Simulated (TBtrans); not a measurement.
# Eigenchannels: Ga chain with one Ti atom in line

The transmission of a Ga chain with one Ti atom in line is taken apart here into eigenchannels, independent ways through the junction (PBE in SIESTA and TBtrans, DZP basis). They are numbered by size at each energy, so that one number can stand for different waves at different energies. The atoms stand where they were built, without relaxation. Both spins are treated alike.

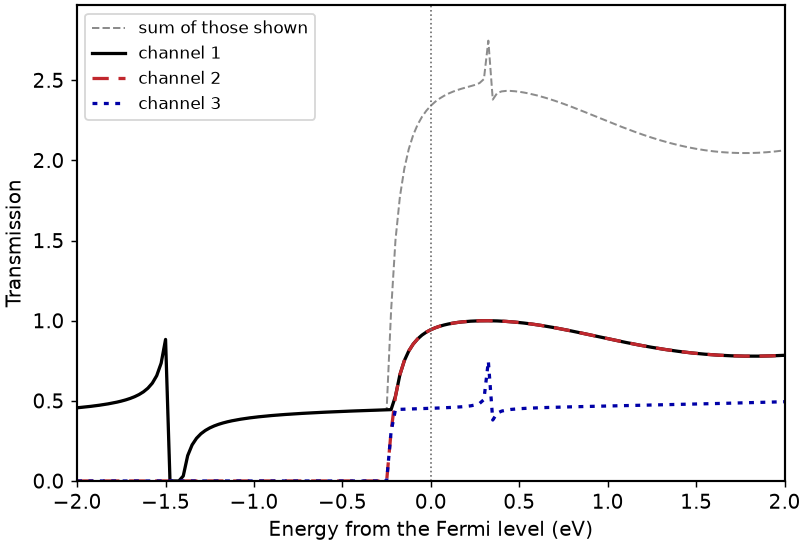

At the Fermi level channel 1, channel 2 and channel 3 pass 0.94, 0.94 and 0.45 of an electron wave for each spin. In this window channel 2 passes more than a tenth only from −0.23 eV on. The leads are straight, evenly spaced chains, which a free chain of such atoms needn't be.

Unless a measurement is named, the values are calculated.

The run (TBtrans, transmission, PBE, TiGa10, 11 atoms, k-mesh 1×1×2, basis DZP, transverse mesh 1×1) took 2.3 s on 2 MPI ranks of Arm Neoverse V2, shared host. The earlier runs whose files it reads are not counted.
